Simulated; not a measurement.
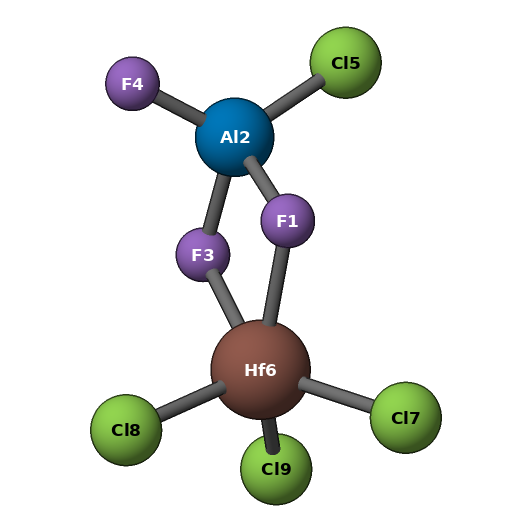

The questions are on Mulliken charges. Charge 0, singlet. The geometry was computed by an optimisation with PBE-D4/def2-SVP. No frequency run is at hand to confirm it as a minimum. Method: RKS PBE-D4/def2-SVP, core potentials on Hf.

Give the Mulliken charges atom by atom.

```tsv
atom	value (e)
F1	−0.36
Al2	0.93
F3	−0.35
F4	−0.33
Cl5	−0.24
Hf6	0.85
Cl7	−0.18
Cl8	−0.15
Cl9	−0.18
```

Mulliken values depend strongly on the basis set and can even reverse the polarity of a bond.

The run behind this (9 atoms in its input) took 1.7 min on one NVIDIA H100 GPU, with 4 threads (processor not recorded). The GPU was shared, and the program was a development build.
